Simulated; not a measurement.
# Gaps and forces of random alloy of the monolayer 2H MoS2-WS2 line, x = 0.64 (75 atoms) up the ladder of functionals, part 3 of 3

Aim: see how levels and forces of random alloy of the monolayer 2H MoS2-WS2 line, x = 0.64 (75 atoms) change from semilocal to hybrid functionals, and at what cost.

Kohn-Sham DFT, PBE, PAW (set soft_2), plane waves.

The cell: 9 Mo, 50 S and 16 W. The host structure and its lattice constant were typed by rule, without a check against the phase diagram. Only the Γ point is sampled, in a cell whose shortest periodic width is 14 Å. The levels lack spin–orbit coupling.

So far. Step 6 (Functional PBE0): Forces differ from the reference by 238 meV/Å r.m.s., 61 % of their size; the gap by +1.3 eV. It took 7.6 min and 26 cycles; the reference's time can't be set against it, since the two runs asked for unlike analyses. Step 7 (Functional PBEsol): Forces differ from the reference by 177 meV/Å r.m.s., 45 % of their size.

## 8. Other settings

The meta-GGA r2SCAN uses the kinetic energy density as well as the density and its gradient. Changed here: hamiltonian.hubbard.double_counting = "fll", hamiltonian.hubbard.sites = [{"species": "Mo", "l": "d", "u_eff": 4.0}], hamiltonian.xc = "r2scan" and scf.mixing.preconditioner = "kerker_dos".

This step: Kohn-Sham DFT, r2SCAN+U, PAW (set soft_2), plane waves.

input.yaml reads:

```yaml
crystal:
  lattice:
    - [15.9, 0.0, 0.0]
    - [-7.95, 13.7698, 0.0]
    - [0.0, 0.0, 18.5]
  atoms:
    [... the 75 atom lines of step 2 ...]
kpoints:
  mp_grid: { grid: [1, 1, 1] }
hamiltonian:
  xc: r2scan
  hubbard: { sites: [{ species: Mo, l: d, u_eff: 4.0 }], double_counting: fll }
scf:
  occupations: { method: fixed }
  mixing: { preconditioner: kerker_dos }
output:
  forces: true
  populations: true
  dos:
    method: { smearing: { sigma: 0.08 } }
    de: 0.1
    projected: { site_lists: { Mo: [Mo], S: [S], W: [W] } }
  eigenvalues: true
```

Command:

```
> dft run input.yaml --threads 8 --pin off --max-ram 15872MiB --backend cpu --events-out ev --progress --plain --runs-dir out
```

Numbers of over 12 decimals in the logs are rounded to 6 here.

Log:

```text
Mo: projections on atomic orbitals take those of the free atom [Ar 3d10] 4s2 4p6 4d5 5s1, of charge +0.00 (hamiltonian.pseudopotentials.projection_atoms); the dataset's partial waves leave at most 6.0e-6 of an orbital's norm unspanned inside its sphere
S: projections on atomic orbitals take those of the free atom [Ne] 3s2 3p4, of charge +0.00 (hamiltonian.pseudopotentials.projection_atoms); the dataset's partial waves leave at most 1.6e-7 of an orbital's norm unspanned inside its sphere
W: projections on atomic orbitals take those of the free atom [Kr 4d10 4f14] 5s2 5p6 5d4 6s2, of charge +0.00 (hamiltonian.pseudopotentials.projection_atoms); the dataset's partial waves leave at most 6.5e-5 of an orbital's norm unspanned inside its sphere
[...]
Crystal: 75 atoms, lattice volume = 4050.387 Å³
Basis set: ecut = 500 eV, 102709 PW (Γ), exchange–correlation on 480×480×540 points (64 copies of the dense FFT grid, shifted against one another)
Bands: 400, of which v1, the nominal top of the filled ones, is band 325 counted from 1 (324 counted from 0)
Symmetry: 1 space group operations
[...]
k-points: 1
[...]
SCF iter   1: F=—  HF=-256394.049443 eV  |F-HF|=—  |Δ(HF+E_count)|=         —  Δρ=3.98e-2  dr2=1.03e2  dr2_τ=5.57e0  ethr=3.10e-3  ⟨swp⟩=5.0  Hψ=1548  notcnv=0  defer=63
SCF iter   2: F=—  HF=-256379.992844 eV  |F-HF|=—  |Δ(HF+E_count)|=    1.41e1  Δρ=1.61e-2  dr2=1.66e1  dr2_τ=5.25e0  ethr=3.10e-3  ⟨swp⟩=4.0  Hψ=822  notcnv=0  defer=68
[...]
SCF iter  34: F=—  HF=-256379.920606 eV  |F-HF|=—  |Δ(HF+E_count)|=   1.84e-5  Δρ=1.13e-6  dr2=2.03e-7  dr2_τ=1.05e-8  ethr=6.72e-11  ⟨swp⟩=4.0  Hψ=689  notcnv=0  defer=63
SCF iter  35: F=-256379.920623 eV  HF=-256379.920611 eV  |F-HF|=1.15e-5  |Δ(HF+E_count)|=   4.74e-6  Δρ=8.25e-7  dr2=9.18e-8  dr2_τ=6.73e-9  ethr=1.54e-11  ⟨swp⟩=16.0  Hψ=2749  notcnv=0
SCF 1 converged in 35 iterations: F = -256379.920623 eV  dr2 = 9.18e-8
[...]
SCF converged after 35 iterations
Free energy (F): -256379.920623 eV
[...]
Internal energy: -256379.920623 eV  (E = F + TS)
E sigma→0 (E₀):  -256379.920623 eV
Fermi energy:    -0.655711 eV
[...]
Σ components = -256379.920623   (vs F -256379.920623, Δ=0.00e0)
--- Forces (eV/Å), atoms counted from 1 ---
  atom   1  Mo    -0.59102302     0.33810163    -0.34806006
  atom   2  S      0.15739560     0.10082539     0.80188093
  atom   3  S     -0.17228743     0.52469871     0.24086109
  atom   4  W      0.04164327    -0.64495610     1.12776917
[...]
atom  75  S     -0.34027894    -0.36923785     0.71560926
  max |Σ_I F_I| component: 2.03e-5 eV/Å
--- Band table (eV) ---
[...]
Occupation matrices written to <dir>
--- Löwdin populations: 75 sites ---
  site symbol       q [e]
     0     Mo     13.7073
     1      S      6.0768
     2      S      6.1074
[...]
74      S      6.1236
  spilling = 0.008679 (of n_electrons = 650.000000)
```

Elapsed: 2.2 min, on 8 threads of AMD EPYC 7B13 (Zen 3), shared host; peak memory 11 GiB.

Forces differ from the reference by 142 meV/Å r.m.s., 36 % of their size; the gap by +0.13 eV. It took 2.2 min and 35 cycles; the reference's time can't be set against it, since the two runs asked for unlike analyses.

## 9. All settings compared

Each row is set against the plane-wave reference (Kohn-Sham DFT, PBE, PAW (set soft_2), plane waves; r.m.s. force component 0.389 eV/Å). Times are for 8 threads of AMD EPYC 7B13 (Zen 3), shared host. The reference's time includes grids, which some other runs skip.

```
                                                                                                                                                                                         run  Δ force, r.m.s. (meV/Å)  share of r.m.s. force (%)  Δ gap (eV)  cycles     time  host memory (GiB)
                                                                                                                                                                                   reference                        -                          -           -      13     31 s                4.9
                                                                                                                                                                            functional HSE06                      242                       62.1       0.610      30  7.3 min                 11
                                                                                                                                                                  functional r2SCAN (500 eV)                      126                       32.3       0.125      14     76 s                 11
                                                                                                                                                                              functional LDA                      301                       77.2     -0.0136      14     29 s                4.4
                                                                                                                                                                             functional PBE0                      238                       61.2        1.31      26  7.6 min                 11
                                                                                                                                                                           functional PBEsol                      177                       45.5      -0.004      14     28 s                4.8
hamiltonian.hubbard.double_counting = "fll", hamiltonian.hubbard.sites = [{"species": "Mo", "l": "d", "u_eff": 4.0}], hamiltonian.xc = "r2scan" and scf.mixing.preconditioner = "kerker_dos"                      142                       36.4       0.132      35  2.2 min                 11
```

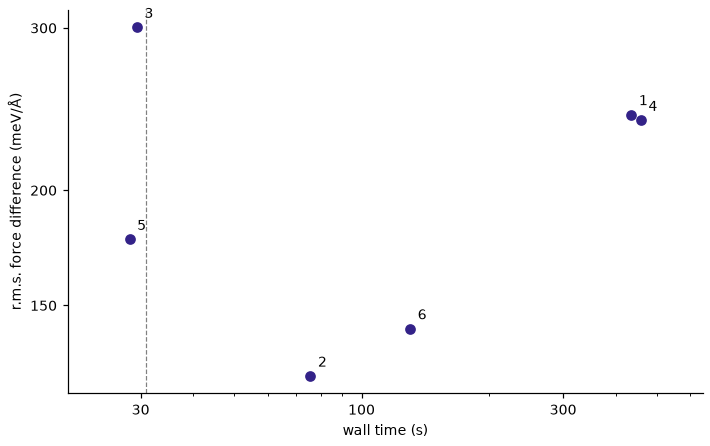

Force difference from the reference against wall time; the dashed line marks the reference's time. Points: 1 functional HSE06; 2 functional r2SCAN (500 eV); 3 functional LDA; 4 functional PBE0; 5 functional PBEsol; 6 hamiltonian.hubbard.double_counting = "fll", hamiltonian.hubbard.sites = [{"species": "Mo", "l": "d", "u_eff": 4.0}], hamiltonian.xc = "r2scan" and scf.mixing.preconditioner = "kerker_dos".

## 10. The reference in detail

With the settings judged, the reference run is read for its physics.

Length of the force by element:

```
element  coordination  atoms  mean length of the force (eV/Å)  spread  least  most
     Mo           all      9                            0.745   0.259  0.371  1.14
      S           all     50                            0.463   0.198  0.159  1.05
      W           all     16                            0.960   0.261  0.584  1.57
```

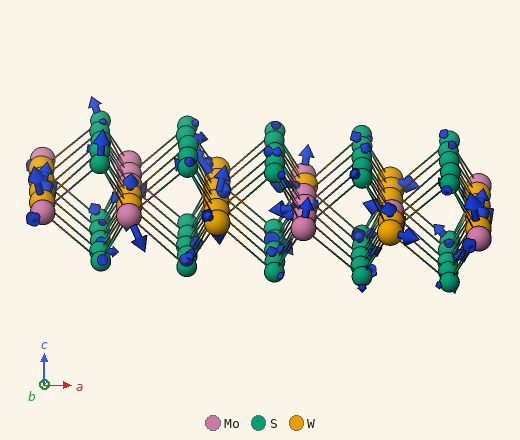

Forces as arrows; the longest in the cell is 1.57 eV/Å. Bonds to atoms that aren't drawn are left out. Some periodic images of atoms are drawn too.

Löwdin charges by element (they lack the spilled electrons, 0.075 e an atom on average):

```
element  coordination  atoms  mean charge (e)  spread   least     most
     Mo           all      9            0.286  0.0086   0.274    0.299
      S           all     50          -0.0993  0.0152  -0.135  -0.0591
      W           all     16            0.501  0.0082   0.488    0.516
```

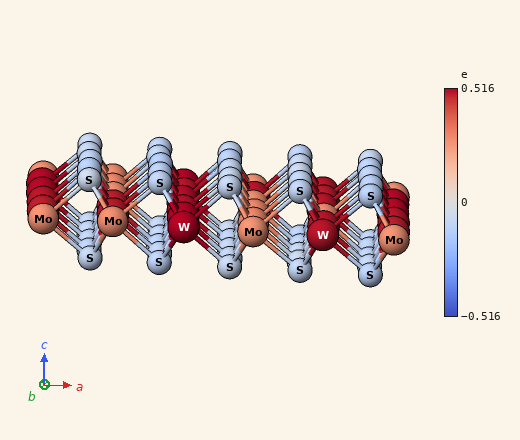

Atoms coloured by Löwdin charge. Bonds to atoms that aren't drawn are left out. Some periodic images of atoms are drawn too.

States in the cell by windows of 1 eV, zero at the Fermi level; the larger projections on atomic orbitals stand beside the total:

```
from (eV)  to (eV)  total   S p   W d  Mo d   S s
      -18      -15    0.0   0.0   0.0   0.0   0.0
      -15      -14    4.6   0.2   0.0   0.0   2.7
      -14      -13   16.4   0.7   0.3   0.1  11.2
      -13      -12   78.7   2.0   6.5   3.5  63.7
      -12      -11    0.3   0.0   0.0   0.0   0.2
      -11       -7    0.0   0.0   0.0   0.0   0.0
       -7       -6    6.5   3.8   1.1   0.6   0.4
       -6       -5   55.5  33.2  11.2   5.7   1.5
       -5       -4   59.4  36.9  10.2   5.7   3.9
       -4       -3   65.2  41.2  12.5   7.6   1.8
       -3       -2   62.3  38.7  12.9   8.0   1.2
       -2       -1   58.6  45.3   6.1   4.3   1.1
       -1        0   42.1  11.5  17.6  11.0   0.6
        0        1    0.5   0.2   0.2   0.1   0.0
        1        2    5.3   1.8   1.0   2.1   0.1
        2        3   94.7  29.2  35.2  23.8   1.5
```

The curve was stored every 0.10 eV, coarse against its broadening of 0.08 eV, so these counts are rough.

With fixed occupations the program's Fermi level is the highest filled level; weight inside the gap is the broadening of levels at its edges.

The stored curve holds about 450 of the 650 electrons; the rest, give or take the few that broadening carries across the Fermi level, lie in deeper levels below its range.

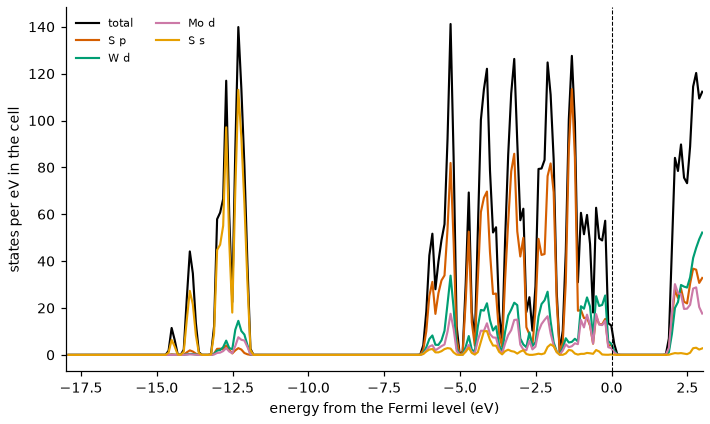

Total and projected density of states, with the broadening of the input.

The levels nearest the highest filled one (over half full), pooled over k-points and spins:

```
level less the highest filled one (eV)  occupation
                                -0.270           2
                                -0.257           2
                                -0.229           2
                                -0.225           2
                                -0.200           2
                                     0           2
                                  1.98           0
                                  2.03           0
                                  2.06           0
                                  2.06           0
                                  2.08           0
                                  2.11           0
```

Planar average of the electrostatic potential energy along the normal, with the Fermi level as zero, after a running mean with a triangular window 4 Å wide at its base:

```
height (Å)  potential energy (eV)
       0.0                   5.83
       0.7                   5.83
       1.5                   5.83
       2.2                   5.83
       3.0                   5.83
       3.7                   5.83
       4.4                   5.80
       5.2                   5.53
       5.9                   4.04
       6.7                   0.96
       7.4                  -3.57
       8.1                  -7.92
       8.9                 -10.70
       9.5                 -10.99
      10.2                  -8.63
      11.0                  -4.57
      11.7                   0.14
      12.4                   3.54
      13.2                   5.36
      13.9                   5.78
      14.7                   5.83
      15.4                   5.83
      16.1                   5.83
      16.9                   5.83
      17.6                   5.83
      18.4                   5.83
```

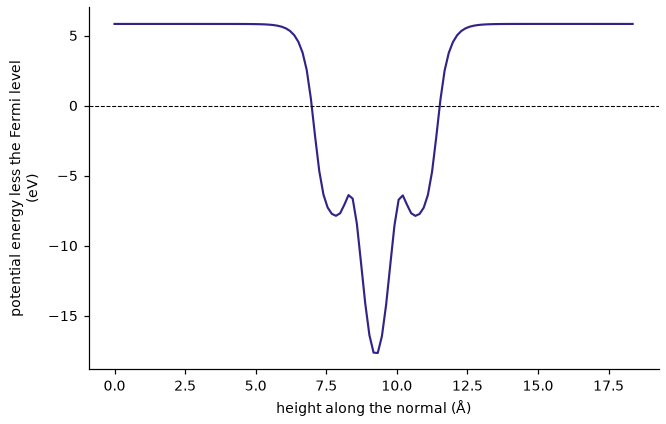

Planar average of the electrostatic potential energy; the dashed line is the Fermi level.

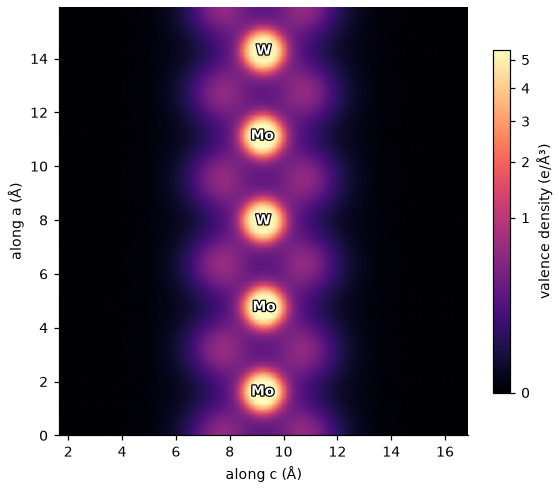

Valence density in the ca plane at fractional y = 0.000, with atoms of Mo and W within 0.2 Å of it. It is the smooth field of the valence electrons, not physical close to the nuclei. The map starts off the cell's origin, so that atoms lie inside it. The colour scale is stretched toward low values. The far vacuum is left out of the map.

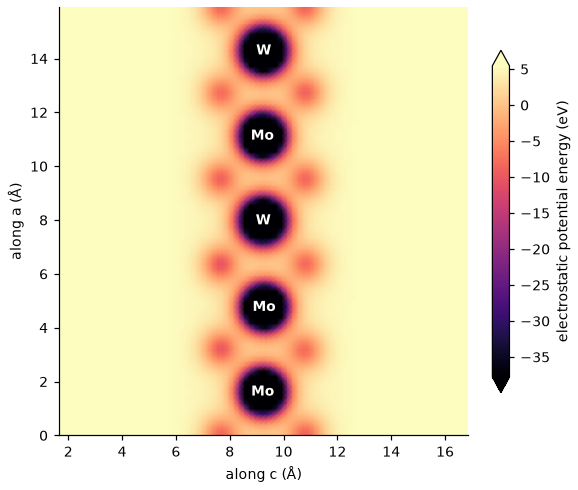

Electrostatic potential energy in the ca plane at fractional y = 0.000, with atoms of Mo and W within 0.2 Å of it. With pseudopotentials it is smooth inside the atoms' cores, unlike the true potential. The map starts off the cell's origin, so that atoms lie inside it. The far vacuum is left out of the map.

Mean Löwdin charges: Mo +0.29, S -0.10, W +0.50 e (they miss 0.86 % of the electrons, so they add up to more than the cell's charge). The potential stands 5.83 eV above the highest filled level over the upper face and 5.83 eV under the lower one, a reading of the ionisation potential at this level on the run's k-points.

## 11. Structure statistics

These statistics describe the geometry on which the runs were made.

Normalised to the volume that the atoms fill. g(r), total and by pair (bins of 0.2 Å):

```
r (Å)  total   S-S   S-W  S-Mo   W-W  W-Mo  Mo-Mo
 2.30   1.23  0.00  2.71  2.86  0.00  0.00   0.00
 2.50   2.92  0.00  6.60  6.50  0.00  0.00   0.00
 2.70   0.00  0.00  0.00  0.00  0.00  0.00   0.00
 2.90   0.00  0.00  0.00  0.00  0.00  0.00   0.00
 3.10   3.24  5.09  0.00  0.00  8.50  9.10   8.95
 3.30   0.76  1.22  0.00  0.00  1.71  2.73   0.00
 3.50   0.00  0.00  0.00  0.00  0.00  0.00   0.00
 3.70   0.00  0.00  0.00  0.00  0.00  0.00   0.00
 3.90   0.88  0.00  1.95  2.05  0.00  0.00   0.00
 4.10   0.64  0.00  1.47  1.37  0.00  0.00   0.00
 4.30   0.01  0.02  0.00  0.00  0.00  0.00   0.00
 4.50   1.20  2.71  0.00  0.00  0.00  0.00   0.00
 4.70   0.00  0.00  0.00  0.00  0.00  0.00   0.00
 4.90   0.00  0.00  0.00  0.00  0.00  0.00   0.00
 5.10   1.86  0.00  4.19  4.18  0.00  0.00   0.00
 5.30   0.00  0.00  0.00  0.00  0.00  0.00   0.00
 5.50   1.20  1.79  0.00  0.00  3.16  4.37   2.22
 5.70   0.00  0.00  0.00  0.00  0.00  0.00   0.00
 5.90   0.00  0.00  0.00  0.00  0.00  0.00   0.00
 6.10   0.00  0.00  0.00  0.00  0.00  0.00   0.00
 6.30   1.43  2.59  0.00  0.00  2.63  2.19   3.05
 6.50   0.07  0.11  0.00  0.00  0.26  0.15   0.27
 6.70   0.45  0.00  1.09  0.90  0.00  0.00   0.00
 6.90   0.59  0.00  1.26  1.45  0.00  0.00   0.00
 7.10   0.48  1.09  0.00  0.00  0.00  0.00   0.00
 7.30   0.00  0.00  0.00  0.00  0.00  0.00   0.00
 7.50   0.43  0.00  0.97  0.97  0.00  0.00   0.00
 7.70   0.00  0.00  0.00  0.00  0.00  0.00   0.00
```

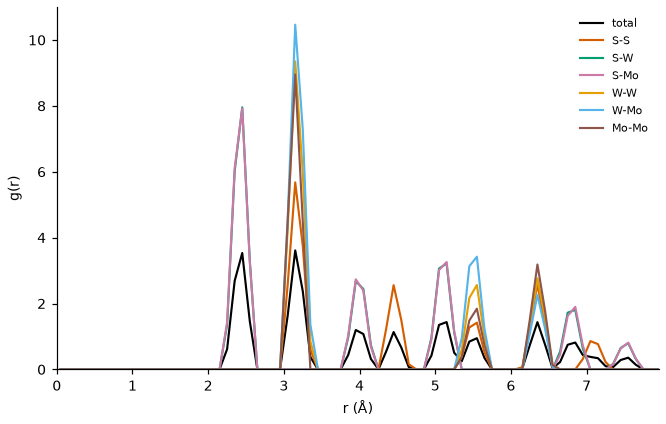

Pair distribution functions, lightly smoothed.

Bonds by pair of elements; cutoffs follow the first minimum of g(r), held within bounds set by covalent radii, and pairs that aren't listed don't count as bonded:

```
pair A-B  cutoff (Å)  bonds  mean length (Å)  spread (Å)  shortest (Å)  B about A  A about B
     S-W        3.12     96             2.42       0.027          2.35       1.92          6
    S-Mo        3.03     54             2.41       0.023          2.37       1.08          6
```

How many atoms have how many bonded neighbours:

```
element  mean   3   6
     Mo     6   0   9
      S     3  50   0
      W     6   0  16
```

First main peaks of g(r), for some of the pairs, lie near 3.17 Å (S-S), 2.42 Å (S-W), 2.41 Å (S-Mo), 3.18 Å (W-W), 3.18 Å (W-Mo) and 3.17 Å (Mo-Mo). With the cutoffs above, all Mo atoms have 6, all S atoms have 3 and all W atoms have 6 bonded neighbours.

The surroundings of Mo67, one of the 9 Mo atoms, nearest first, numbered as they follow in the input and with coordinates relative to it.

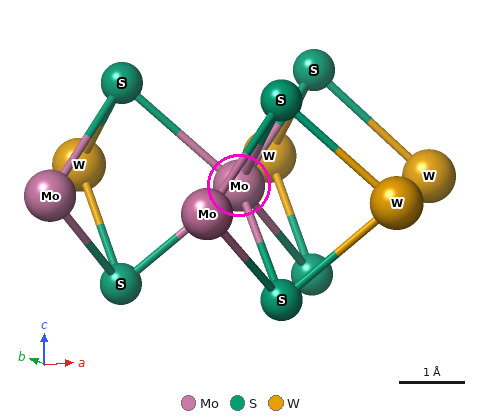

The atoms of the table, within 3.2 Å (arrows a, b, c point along x, y, z); some may hide others; the central atom is ringed.

```
atom      x      y      z  distance (Å)  bonds  Löwdin charge (e)     Fx     Fy  Fz (eV/Å)
Mo67   0.00   0.00   0.00          0.00      6               0.29  -0.50  -0.69       0.28
 S69   1.55   0.86  -1.59          2.38      3              -0.10   0.35   0.55       0.27
 S53  -1.61   0.89   1.58          2.42      3              -0.07   0.25  -0.15       0.36
 S68   1.59   0.89   1.62          2.43      3              -0.11  -0.01   0.12      -0.58
 S54  -1.63   0.89  -1.58          2.44      3              -0.09   0.47   0.24       0.22
 S50   0.00  -1.85   1.59          2.44      3              -0.09  -0.08   0.14      -0.15
 S51  -0.02  -1.91  -1.54          2.45      3              -0.08   0.11   0.65      -0.30
 W10   1.56   2.73   0.02          3.14      6               0.51   0.51  -0.55      -0.26
Mo52  -3.15  -0.01   0.01          3.15      6               0.30  -1.05  -0.24      -0.15
 W70  -1.62   2.71   0.05          3.16      6               0.50   0.34   0.15      -0.83
  W7   3.16  -0.01  -0.01          3.16      6               0.50   0.02   0.23       0.73
 W64   1.57  -2.75   0.02          3.17      6               0.50   0.18  -0.46       0.55
Mo49  -1.60  -2.77   0.01          3.20      6               0.30  -0.33  -0.22       0.03
```

The column of bonds counts only the pairs S-W within 3.12 Å, S-Mo within 3.03 Å; other neighbours, such as metal atoms beside each other in a compound, aren't counted, and periodic images can show an atom twice.

## 12. Results

| Property | Result |
| --- | --- |
| free energy per atom | -3412.3703 eV/atom |
| r.m.s. force component | 0.3893 eV/Å |
| gap (highest filled to lowest empty level) | 1.979 eV |
| potential in mid-vacuum, over the Fermi level | 5.83 eV |
| wall time of the 7 DFT runs | 20 min |

**Reading.** In order of size, the gap is 1.97 eV (LDA), 1.97 eV (PBEsol), 1.98 eV (PBE), 2.10 eV (r2SCAN), 2.59 eV (HSE06) and 3.29 eV (PBE0). Among the changes of functional, dispersion, potentials or spin set against this reference that can be judged, functional LDA moves the forces most, by 301 meV/Å r.m.s. (77 %). Left aside here: hamiltonian.hubbard.double_counting = "fll", hamiltonian.hubbard.sites = [{"species": "Mo", "l": "d", "u_eff": 4.0}], hamiltonian.xc = "r2scan" and scf.mixing.preconditioner = "kerker_dos" (142 meV/Å). The gap changes by +0.61 eV with HSE06.

Filled and empty levels are parted by 1.98 eV at Γ alone; the mesh holds the band edges only if they fold onto it, so the gap at this level can be narrower or closed, and states at the surface or the caps may set it. The potential stands 5.83 eV above the highest filled level over the upper face and 5.83 eV under the lower one, a reading of the ionisation potential at this level on the run's k-points. With the cutoffs above, all Mo atoms have 6, all S atoms have 3 and all W atoms have 6 bonded neighbours.

Caveats: The geometry was built by rule, was displaced at random and isn't relaxed at this level: its force components are 0.39 eV/Å r.m.s.

[Logs are printed without paths, hosts, clocks, repeated set-up lines and the standing remarks that a program may print on its own settings, such as how far it seeks lower states.]

[Hosts, paths, dates, database ids (printed as entryN), source tags and the programs' standing remarks are cut or masked in the printed files.]
